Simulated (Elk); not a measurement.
Run report: Ni, single-point calculation

- system: Ni (Fm-3m, 8 atoms in the cell)
- method: DFT, LDA (Perdew-Wang), all-electron APW+lo, Dirac cores, scalar-relativistic bands (Elk 11.2.3 (patched build))

The structure was built on a prototype by a generator; it need not be a known phase. The run did not end well.

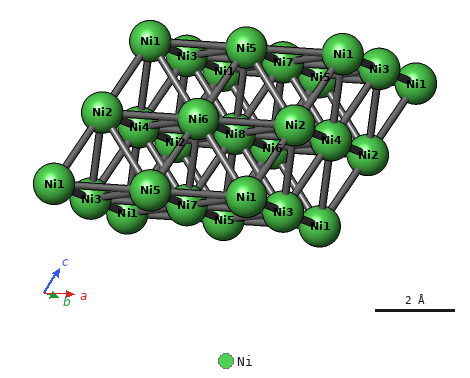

*The input geometry (ball-and-stick view of the cell of the calculation, seen at an oblique angle; atoms are numbered from 1 in the order of the input).*

Outcome:

- outcome: stopped at the time limit
- space group (tolerance 0.01 Å): Fm-3m (225)
- hardware: 2 threads of Intel Xeon (Granite Rapids), 64 GiB of memory available, shared host
- wall time: 20 min (CPU time 39 min)
- peak memory: 0.22 GiB

The run was cut off by its time limit, so the output is incomplete.

The input (elk.in):
```
tasks
  0

xctype
  3

rgkmax
  7.0

gmaxvr
  12.0

lmaxapw
  8

lmaxo
  6

lmaxi
  3

nrmtscf
  1.5

nempty
  12

epspot
  1e-06

epsengy
  1e-05

maxscl
  120

lradstp
  4

swidth
  0.003

reducebf
  0.5

spinpol
  .true.

sppath
  './'

avec
  0.00000000000 6.65070674675 6.65070674675
  6.65070674675 0.00000000000 6.65070674675
  6.65070674675 6.65070674675 0.00000000000

atoms
  1
  'Ni.in'
  8
  0.000000000000 0.000000000000 0.000000000000   0.000 0.000 -0.500
  0.000000000000 0.000000000000 0.500000000000   0.000 0.000 -0.500
  0.000000000000 0.500000000000 0.000000000000   0.000 0.000 -0.500
  0.000000000000 0.500000000000 0.500000000000   0.000 0.000 -0.500
  0.500000000000 0.000000000000 0.000000000000   0.000 0.000 -0.500
  0.500000000000 0.000000000000 0.500000000000   0.000 0.000 -0.500
  0.500000000000 0.500000000000 0.000000000000   0.000 0.000 -0.500
  0.500000000000 0.500000000000 0.500000000000   0.000 0.000 -0.500

ngridk
  6 6 6
```

Launch command:
```bash
OMP_NUM_THREADS=2 elk
```

Standard output:
```
┌─────────────────────────────────┐
│ Elk code version 11.2.3 started │
└─────────────────────────────────┘

┌──────────────────┐
│ Current task : 0 │
└──────────────────┘

Info(gndstate): no moment of its own; a second start begins; STATE.OUT holds the state before
```

INFO.OUT (set-up, first and last loops):
```
┌─────────────────────────┐
│ Elk code version 11.2.3 │
└─────────────────────────┘

All units are atomic (Hartree, Bohr, etc.)

┌─────────────────────────────────────────────────┐
│ Ground-state run starting from atomic densities │
└─────────────────────────────────────────────────┘

Lattice vectors :
   0.000000000       6.650706747       6.650706747
   6.650706747       0.000000000       6.650706747
   6.650706747       6.650706747       0.000000000

Reciprocal lattice vectors :
 -0.4723697455      0.4723697455      0.4723697455
  0.4723697455     -0.4723697455      0.4723697455
  0.4723697455      0.4723697455     -0.4723697455

Unit cell volume      :    588.3467946
Brillouin zone volume :   0.4216054472

Muffin-tin inner radius fraction :   0.1000000000E-01

Nuclei treated as point charges

Species : 1 (Ni)
 parameters loaded from : Ni.in
 name : nickel
 nuclear charge    :   -28.00000000
 electronic charge :    28.00000000
 atomic mass :    106991.5231
 muffin-tin radius :    2.230000000
 number of radial points in muffin-tin :    749
 inner part over the whole radius :   0.9861208080E-02
 number on inner part of muffin-tin    :    533
 approximate nuclear radius :   0.7325707712E-04
 number of mesh points to nuclear radius :    266
 atomic positions (lattice), magnetic fields (Cartesian) :
  1 :   0.00000000  0.00000000  0.00000000    0.00000000  0.00000000 -0.50000000
  2 :   0.00000000  0.00000000  0.50000000    0.00000000  0.00000000 -0.50000000
  3 :   0.00000000  0.50000000  0.00000000    0.00000000  0.00000000 -0.50000000
  4 :   0.00000000  0.50000000  0.50000000    0.00000000  0.00000000 -0.50000000
  5 :   0.50000000  0.00000000  0.00000000    0.00000000  0.00000000 -0.50000000
  6 :   0.50000000  0.00000000  0.50000000    0.00000000  0.00000000 -0.50000000
  7 :   0.50000000  0.50000000  0.00000000    0.00000000  0.00000000 -0.50000000
  8 :   0.50000000  0.50000000  0.50000000    0.00000000  0.00000000 -0.50000000

Total number of atoms per unit cell :    8
Total muffin-tin volume :    371.6149570
 ratio of muffin-tin to unit cell volume :   0.6316257018

Spin treatment :
 spin-polarised
 global magnetic field (Cartesian) :    0.000000000       0.000000000       0.000000000
 collinear magnetisation in z-direction

Number of Bravais lattice symmetries :   48
Number of crystal symmetries         :  384
Crystal has inversion symmetry
Real symmetric eigensolver will be used

k-point grid :      6     6     6
k-point offset :    0.000000000       0.000000000       0.000000000
k-point set is reduced with full crystal symmetry group
Total number of k-points :       16

Muffin-tin radius times maximum |G+k| :    7.000000000
 using average radius
Maximum |G+k| for APW functions       :    3.139013453
Maximum (1/2)|G+k|²                   :    4.926702729
Maximum |G| for potential and density :    12.00000000
Constant for pseudocharge density :    7
 order of it for each species :   14
 order of it for pair densities of each species (exact exchange by exxq0 0: 14) :   10
Radial integration step length :    4

G-vector grid sizes :     36    36    36
Number of G-vectors :    17153

Maximum angular momentum used for
 APW functions            :    8
 outer part of muffin-tin :    6
 inner part of muffin-tin :    3

Total nuclear charge    :   -224.0000000
Total core charge       :    96.00000000
Total valence charge    :    128.0000000
Total excess charge     :    0.000000000
Total electronic charge :    224.0000000

Effective Wigner radius, rₛ :   0.8559181872

Number of empty states         :     96
Total number of valence states :    322
Total number of core states    :     96

Third-order local-orbitals added for an l without core states : T
Total number of local-orbitals :    176

Exchange-correlation functional :      3     0     0
 Perdew-Wang/Ceperley-Alder, Phys. Rev. B 45, 13244 (1992)
 gradient requirement :    0
 local density approximation (LDA)

Smearing type :    3
 Fermi-Dirac
Smearing width :   0.3000000000E-02
Effective electronic temperature (K) :    947.3250744

Mixing type :    3
 Broyden mixing, J. Phys. A: Math. Gen. 17, L317 (1984)

Kohn-Sham potential initialised from atomic data

┌──────────────────────────────┐
│ Self-consistent loop started │
└──────────────────────────────┘

┌─────────────────┐
│ Loop number : 1 │
└─────────────────┘

Energies :
 Fermi                       :     0.20880893208879
 sum of occupied eigenvalues :     -6996.6109477506
 electron kinetic            :      12322.998767675
 core electron kinetic       :      11060.601539714
 Coulomb                     :     -23982.925719945
 Coulomb potential           :     -18667.531935947
 nuclear-nuclear             :     -2161.8946688458
 electron-nuclear            :     -25058.486293811
 Hartree                     :      3237.4552427116
 Madelung                    :     -14649.159751972
 xc potential                :     -651.43398499343
 xc effective B-field        :    -0.28281405792675
 external B-field            :      0.0000000000000
 exchange                    :     -468.43033213980
 correlation                 :     -19.594110763991
 electron entropic           :    -0.80569119935815E-02
 total energy                :     -12147.959452086
 (external B-field energy excluded from total)

Density of states at Fermi energy :    261.8904272
 (states/Hartree/unit cell)

Estimated indirect band gap :   0.2039785588E-02
 from k-point 3 to k-point 9
Estimated direct band gap   :   0.7386915681E-02
 at k-point 16

Charges :
 core                        :    96.00000000
 valence                     :    128.0000000
 interstitial                :    8.787974278
 muffin-tins (core leakage)
  species : 1 (Ni)
   atom 1                    :    26.90150322     (  0.7273236364E-03)
   atom 2                    :    26.90150322     (  0.7273236364E-03)
   atom 3                    :    26.90150322     (  0.7273236364E-03)
   atom 4                    :    26.90150322     (  0.7273236364E-03)
   atom 5                    :    26.90150322     (  0.7273236364E-03)
   atom 6                    :    26.90150322     (  0.7273236364E-03)
   atom 7                    :    26.90150322     (  0.7273236364E-03)
   atom 8                    :    26.90150322     (  0.7273236364E-03)
 total in muffin-tins        :    215.2120257
 total calculated charge     :    223.9923318
 total charge                :    224.0000000
 error                       :   0.7668229556E-02

Moments :
 interstitial                :  -0.5434391175
 muffin-tins
  species : 1 (Ni)
   atom 1                    :    1.226461889
   atom 2                    :    1.226461889
   atom 3                    :    1.226461889
   atom 4                    :    1.226461889
   atom 5                    :    1.226461889
   atom 6                    :    1.226461889
   atom 7                    :    1.226461889
   atom 8                    :    1.226461889
 total in muffin-tins        :    9.811695109
 total moment                :    9.268255992

┌─────────────────┐
│ Loop number : 2 │
└─────────────────┘

Energies :
 Fermi                       :     0.20910035152110
 sum of occupied eigenvalues :     -6996.5503961050
 electron kinetic            :      12322.358939190
 core electron kinetic       :      11060.093877438
 Coulomb                     :     -23983.340236313
 Coulomb potential           :     -18667.338136967
 nuclear-nuclear             :     -2161.8946688458
 electron-nuclear            :     -25059.511621905
 Hartree                     :      3238.0660544371
 Madelung                    :     -14649.671167830
 xc potential                :     -650.95583101332
 xc effective B-field        :    -0.28138311184893
 external B-field            :      0.0000000000000
 exchange                    :     -468.46578307628
 correlation                 :     -19.595209262918
 electron entropic           :    -0.80706059946559E-02
 total energy                :     -12149.050360068
 (external B-field energy excluded from total)

Density of states at Fermi energy :    262.1178685
 (states/Hartree/unit cell)

Estimated indirect band gap :   0.2040788894E-02
 from k-point 3 to k-point 9
Estimated direct band gap   :   0.7382303595E-02
 at k-point 16

Charges :
 core                        :    96.00000000
 valence                     :    128.0000000
 interstitial                :    8.775503971
 muffin-tins (core leakage)
  species : 1 (Ni)
   atom 1                    :    26.90306200     (  0.7267576502E-03)
   atom 2                    :    26.90306200     (  0.7267576502E-03)
   atom 3                    :    26.90306200     (  0.7267576502E-03)
   atom 4                    :    26.90306200     (  0.7267576502E-03)
   atom 5                    :    26.90306200     (  0.7267576502E-03)
   atom 6                    :    26.90306200     (  0.7267576502E-03)
   atom 7                    :    26.90306200     (  0.7267576502E-03)
   atom 8                    :    26.90306200     (  0.7267576502E-03)
 total in muffin-tins        :    215.2244960
 total calculated charge     :    223.9923369
 total charge                :    224.0000000
 error                       :   0.7663124208E-02

Moments :
 interstitial                :  -0.5413030395
 muffin-tins
  species : 1 (Ni)
   atom 1                    :    1.223523387
   atom 2                    :    1.223523387
   atom 3                    :    1.223523387
   atom 4                    :    1.223523387
   atom 5                    :    1.223523387
   atom 6                    :    1.223523387
   atom 7                    :    1.223523387
   atom 8                    :    1.223523387
 total in muffin-tins        :    9.788187100
 total moment                :    9.246884060

RMS change in Kohn-Sham potential (target) :   0.3839936720     (  0.1000000000E-05)
Absolute change in total energy (target)   :    1.090907982     (  0.1000000000E-04)

[... loops left out ...]

┌──────────────────┐
│ Loop number : 36 │
└──────────────────┘

Energies :
 Fermi                       :     0.27749941815487
 sum of occupied eigenvalues :     -6974.7867999700
 electron kinetic            :      12334.824909981
 core electron kinetic       :      11062.689580703
 Coulomb                     :     -23993.098093673
 Coulomb potential           :     -18662.217191446
 nuclear-nuclear             :     -2161.8946688458
 electron-nuclear            :     -25084.591071541
 Hartree                     :      3253.3876467134
 Madelung                    :     -14661.989497950
 xc potential                :     -647.31970850583
 xc effective B-field        :    -0.76266964330123E-01
 external B-field            :      0.0000000000000
 exchange                    :     -469.25888589496
 correlation                 :     -19.635440549701
 electron entropic           :    -0.11586925628055E-01
 total energy                :     -12147.179097063
 (external B-field energy excluded from total)

Density of states at Fermi energy :    404.0833088
 (states/Hartree/unit cell)

Estimated indirect band gap :   0.7408269888E-03
 from k-point 14 to k-point 12
Estimated direct band gap   :   0.1617808036E-02
 at k-point 15

Charges :
 core                        :    96.00000000
 valence                     :    128.0000000
 interstitial                :    8.355906320
 muffin-tins (core leakage)
  species : 1 (Ni)
   atom 1                    :    26.95551171     (  0.7150895876E-03)
   atom 2                    :    26.95551171     (  0.7150895876E-03)
   atom 3                    :    26.95551171     (  0.7150895876E-03)
   atom 4                    :    26.95551171     (  0.7150895876E-03)
   atom 5                    :    26.95551171     (  0.7150895876E-03)
   atom 6                    :    26.95551171     (  0.7150895876E-03)
   atom 7                    :    26.95551171     (  0.7150895876E-03)
   atom 8                    :    26.95551171     (  0.7150895876E-03)
 total in muffin-tins        :    215.6440937
 total calculated charge     :    223.9924761
 total charge                :    224.0000000
 error                       :   0.7523939958E-02

Moments :
 interstitial                :  -0.2194156544
 muffin-tins
  species : 1 (Ni)
   atom 1                    :   0.6581970411
   atom 2                    :   0.6581970411
   atom 3                    :   0.6581970411
   atom 4                    :   0.6581970411
   atom 5                    :   0.6581970411
   atom 6                    :   0.6581970411
   atom 7                    :   0.6581970411
   atom 8                    :   0.6581970411
 total in muffin-tins        :    5.265576329
 total moment                :    5.046160675

RMS change in Kohn-Sham potential (target) :   0.9117804153E-03 (  0.1000000000E-05)
Absolute change in total energy (target)   :   0.4465110313E-01 (  0.1000000000E-04)

┌──────────────────┐
│ Loop number : 37 │
└──────────────────┘
```

File EVALCORE.OUT:
```
Species :    1 (Ni), atom :    1
 n =  1, l =  0, k =  1 :   -300.5261063
 n =  2, l =  0, k =  1 :   -35.42177153
 n =  2, l =  1, k =  1 :   -30.86715565
 n =  2, l =  1, k =  2 :   -30.22606726
 n =  3, l =  0, k =  1 :   -3.484822822

Species :    1 (Ni), atom :    2
 n =  1, l =  0, k =  1 :   -300.5261063
 n =  2, l =  0, k =  1 :   -35.42177153
 n =  2, l =  1, k =  1 :   -30.86715565
 n =  2, l =  1, k =  2 :   -30.22606726
 n =  3, l =  0, k =  1 :   -3.484822822

Species :    1 (Ni), atom :    3
 n =  1, l =  0, k =  1 :   -300.5261063
 n =  2, l =  0, k =  1 :   -35.42177153
 n =  2, l =  1, k =  1 :   -30.86715565
 n =  2, l =  1, k =  2 :   -30.22606726
 n =  3, l =  0, k =  1 :   -3.484822822

Species :    1 (Ni), atom :    4
 n =  1, l =  0, k =  1 :   -300.5261063
 n =  2, l =  0, k =  1 :   -35.42177153
 n =  2, l =  1, k =  1 :   -30.86715565
 n =  2, l =  1, k =  2 :   -30.22606726
 n =  3, l =  0, k =  1 :   -3.484822822

Species :    1 (Ni), atom :    5
 n =  1, l =  0, k =  1 :   -300.5261063
 n =  2, l =  0, k =  1 :   -35.42177153
 n =  2, l =  1, k =  1 :   -30.86715565
 n =  2, l =  1, k =  2 :   -30.22606726
 n =  3, l =  0, k =  1 :   -3.484822822

Species :    1 (Ni), atom :    6
 n =  1, l =  0, k =  1 :   -300.5261063
 n =  2, l =  0, k =  1 :   -35.42177153
 n =  2, l =  1, k =  1 :   -30.86715565
 n =  2, l =  1, k =  2 :   -30.22606726
 n =  3, l =  0, k =  1 :   -3.484822822

Species :    1 (Ni), atom :    7
 n =  1, l =  0, k =  1 :   -300.5261063
 n =  2, l =  0, k =  1 :   -35.42177153
 n =  2, l =  1, k =  1 :   -30.86715565
 n =  2, l =  1, k =  2 :   -30.22606726
 n =  3, l =  0, k =  1 :   -3.484822822

Species :    1 (Ni), atom :    8
 n =  1, l =  0, k =  1 :   -300.5261063
 n =  2, l =  0, k =  1 :   -35.42177153
 n =  2, l =  1, k =  1 :   -30.86715565
 n =  2, l =  1, k =  2 :   -30.22606726
 n =  3, l =  0, k =  1 :   -3.484822822
```
